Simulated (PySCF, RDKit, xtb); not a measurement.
**Solving B2SiH6, step by step**

Task: start from the formula B2SiH6, draw up candidate structures, narrow them down in stages, and characterise the one that lies lowest at 298.15 K.

The funnel: GFN2-xTB relaxations, single points with a density functional, relaxations at PBE0-D4/def2-SVP, harmonic vibrations (at GFN2-xTB), and a last energy at a higher level. All values are calculated.

1 further run of the same task is left out (set aside as unsound or not needed).

## Step 1: Possible bonding patterns

A program enumerates the bonding patterns with one Lewis structure each (two rings at most, one unusual centre or charged pair), with their diastereomers. O–O, O–halogen and N–halogen bonds and N–N–N chains are not drawn. That gives 6 candidates.

| label | SMILES | spin |
| --- | --- | --- |
| c097 | B[SiH+][BH3-] | singlet |
| c164 | [BH+][BH2-][SiH3] | singlet |
| c253 | BB[SiH3] | singlet |
| c423 | B[SiH2]B | singlet |
| c612 | B[BH2-][SiH2+] | singlet |
| c676 | [BH3-][B+][SiH3] | singlet |

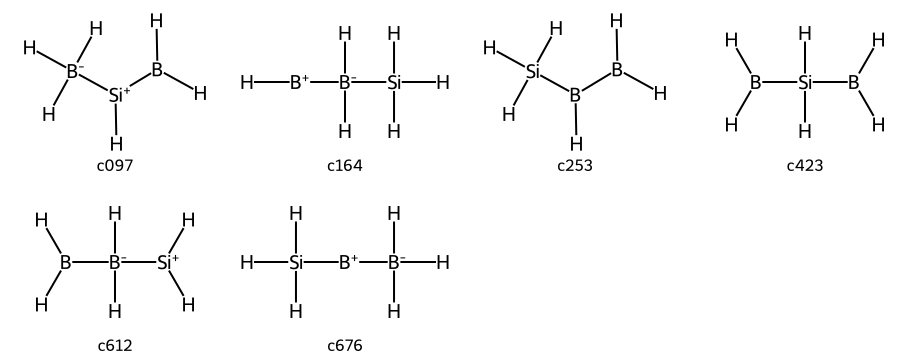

Structural formulas of the candidates.

Candidates are built by distance geometry, with a force field where one applies, in up to four conformers (letters a to d). 5 starts with atoms placed at random are added, to find patterns that the rules miss.

## Step 2: Search with GFN2-xTB

All 11 starts are relaxed the same way. One of them, c423a (enumerated, embedded by distance geometry and UFF), in full:

File start.xyz:

```xyz
9
c423a
B      1.724644     1.932960     0.804962
B      0.354538    -0.872332     0.978841
Si     1.847222     0.233101     1.576439
H      0.809186     2.628828     0.992820
H      2.608041     2.336860     0.066331
H      3.093181    -0.435216     1.152506
H      1.851923     0.292981     3.062422
H     -0.427682    -1.351030     1.791661
H      0.169540    -1.114722    -0.138765
```

The run is started by

```console
$ xtb start.xyz --gfn 2 --opt
```

The program printed, cut to the lines that bear on the results:

```text
* xtb version 6.7.1
[...]
          :  # basis functions                  24          :
[...]
          :  # electrons                        16          :
[...]
          :  Hamiltonian                  GFN2-xTB          :
[...]
          :  net charge                          0          :
          :  unpaired electrons                  0          :
[...]
   *** convergence criteria satisfied after 13 iterations ***
[...]
   *** GEOMETRY OPTIMIZATION CONVERGED AFTER 19 ITERATIONS ***
[...]
   *** convergence criteria satisfied after 3 iterations ***
[...]
         ::                     SUMMARY                     ::
         :::::::::::::::::::::::::::::::::::::::::::::::::::::
         :: total energy              -7.189989276790 Eh    ::
         :: gradient norm              0.000831362632 Eh/a0 ::
         :: HOMO-LUMO gap              1.901708556509 eV    ::
         ::.................................................::
         :: SCC energy                -7.270283978641 Eh    ::
         :: -> isotropic ES            0.037592830692 Eh    ::
         :: -> anisotropic ES          0.004815948488 Eh    ::
         :: -> anisotropic XC         -0.000127173182 Eh    ::
         :: -> dispersion             -0.004178626618 Eh    ::
         :: repulsion energy           0.080294701850 Eh    ::
         :: add. restraining           0.000000000000 Eh    ::
         :: total charge              -0.000000000000 e     ::
         :::::::::::::::::::::::::::::::::::::::::::::::::::::
[...]
         8        2.0000           -0.3585230              -9.7559 (HOMO)
         9                         -0.2886365              -7.8542 (LUMO)
[...]
          | TOTAL ENERGY               -7.189989276790 Eh   |
          | GRADIENT NORM               0.000831362632 Eh/α |
          | HOMO-LUMO GAP               1.901708556509 eV   |
           -------------------------------------------------
[...]
```

## Step 3: Distinct minima at GFN2-xTB

11 of the 11 relaxations converged; the search merged 5 into others by its test of bonds and energy. 6 distinct structures remain:

```
label             start         SMILES after     spin  energy (kcal/mol)           note
c097a             drawn    [BH2][SiH][BH3] ‡  singlet                0.0               
c164a  drawn and random             BB[SiH3]  singlet                0.8  bonds changed
 c573  random and drawn   [BH2][BH2][SiH2] ‡  singlet                3.2               
 c366            random   [BH2][BH2][SiH2] ‡  singlet                3.8               
c423a             drawn             B[SiH2]B  singlet                7.5               
 c673            random  [BH2][BH2].[SiH2] ‡  singlet               40.6      H-bridged
```

‡ marks the bonded skeleton alone, with all bonds drawn single: no Lewis structure was assigned that passes a check against the bond lengths.

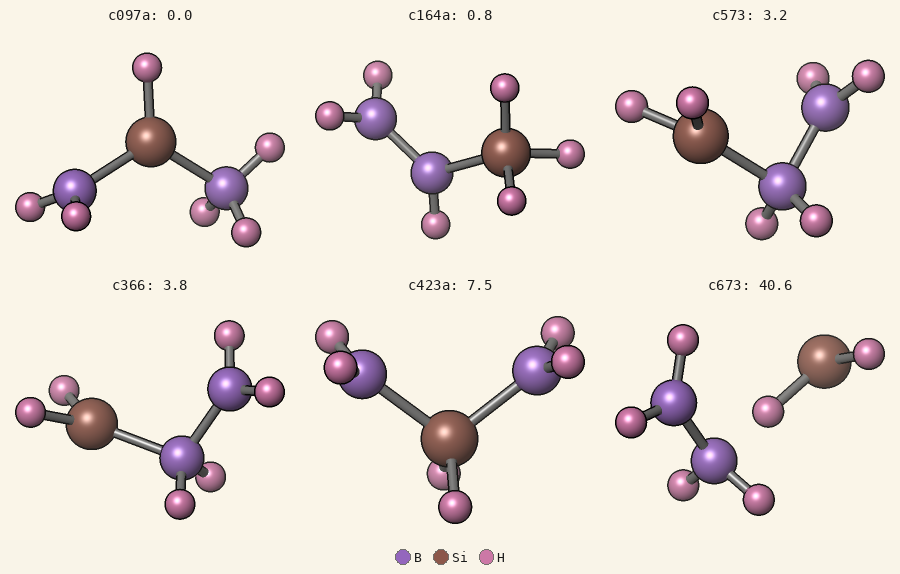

The 6 lowest minima that did not fall apart, with their GFN2-xTB energies in kcal/mol.

## Step 4: Single points on the low minima

A choice of the minima (the low ones first, few conformers of a pattern, up to a cap) and the lowest that fell apart get a single point at r2SCAN-D4/def2-SVP on the tight-binding geometry, and one at HF/STO-3G for comparison. Some singlets are also tried as triplets at the same geometry (label ending in t). The first, c097a:

File calc.py:

```python
from pyscf import gto, dft

system = gto.Mole()
system.atom = '''
B    1.795605   2.195843   0.837740
B    0.728548  -0.914509   1.702071
Si   1.755570   0.299971   0.530791
H    0.930293   2.891300   0.460006
H    2.538292   2.674506   1.608911
H    2.539385  -0.148968  -0.648605
H    1.057444  -0.707824   2.837900
H   -0.433137  -0.650587   1.553520
H    0.966926  -2.043297   1.374131
'''
system.basis = 'def2-svp'
system.max_memory = 3720
system.charge = 0
system.verbose = 3
system.build()

calc0 = dft.RKS(system)
calc0.xc = 'r2scan'
calc0 = calc0.density_fit(auxbasis='def2-universal-jkfit')
calc0.disp = 'd4'
calc0.conv_tol = 1e-09
calc0.grids.level = 3
calc0.max_cycle = 100
calc0.kernel()
if not calc0.converged:
    calc0 = calc0.newton().run(calc0.mo_coeff, calc0.mo_occ)

energy = calc0.e_tot
print('E(%s) = %.9f' % ('R2SCAN', energy))
```

The run is started by

```console
$ OMP_NUM_THREADS=2 python calc.py
```

The program printed:

```text
converged SCF energy = -342.482410337423
E(R2SCAN) = -342.482410337
```

Wall time 6 s (2 threads of Arm Neoverse V2, shared host); peak memory 0.38 GiB.

Relative energies in kcal/mol, each column from its lowest structure that stays in one piece:

| label | SMILES | spin | GFN2-xTB | HF/STO-3G | r2SCAN-D4/def2-SVP |
| --- | --- | --- | --- | --- | --- |
| c164a | BB[SiH3] | singlet | 0.8 | 0.0 | 0.0 |
| c423a | B[SiH2]B | singlet | 7.5 | 2.4 | 10.2 |
| c366 | [BH2][BH2][SiH2] ‡ | singlet | 3.8 | 36.1 | 17.9 |
| c573 | [BH2][BH2][SiH2] ‡ | singlet | 3.2 | 36.9 | 17.9 |
| c097a | [BH2][SiH][BH3] ‡ | singlet | 0.0 | 28.9 | 21.7 |
| c423at | B[SiH2]B | triplet | – | – | 69.2 |
| c366t | [BH2][BH2][SiH2] ‡ | triplet | – | – | 72.4 |
| c164at | BB[SiH3] | triplet | – | – | 74.8 |

‡ marks the bonded skeleton alone, with all bonds drawn single: no Lewis structure was assigned that passes a check against the bond lengths.

(Part 1 of 4 ends here.)
